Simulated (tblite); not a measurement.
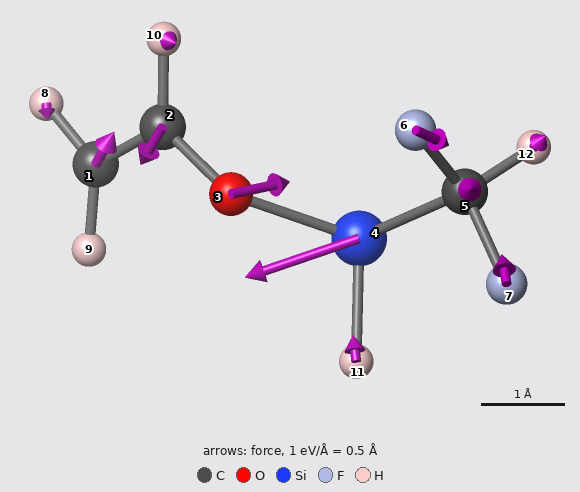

Starting geometry of C3H5F2OSi (multiplicity 2) with the computed forces as purple arrows. A ball-and-stick model, seen at a tilt.

Computed with tblite, GFN2-xTB geometry optimisation, gas phase. 

### Is this structure relaxed? If not, where do the atoms go?

It isn't relaxed: the largest force vector, on Si4, is 2.94 eV/Å. The final displacements have little in common with the starting forces (cosine between the two patterns 0.26). The largest move after the best rigid fit is that of H11, 1.09 Å. By element the largest moves are H 1.09 Å, F 1.00 Å, O 0.93 Å, C 0.32 Å, Si 0.28 Å. Near-neighbour distances that change, for instance: O3–Si4 1.724 → 1.630 Å, Si4–C5 1.868 → 1.933 Å, Si4–H11 1.497 → 1.458 Å, C5–F6 1.402 → 1.366 Å. Among the angles between lasting bonds that change: O3–Si4–C5 109.0° → 99.7°, C2–O3–Si4 124.7° → 133.7°, O3–Si4–H11 105.5° → 113.4°. Among other motions, groups turn about C2–O3 by about 85°, Si4–C5 by about 80°, O3–Si4 by about 65°. Over 95 geometry steps the energy falls by 0.647 eV.

The GFN2-xTB geometry optimisation behind this (12 atoms in its input) took 0.52 s of wall time on one thread of Arm Neoverse V1, with a peak memory of 0.18 GiB. The host was shared, so the time is rough.
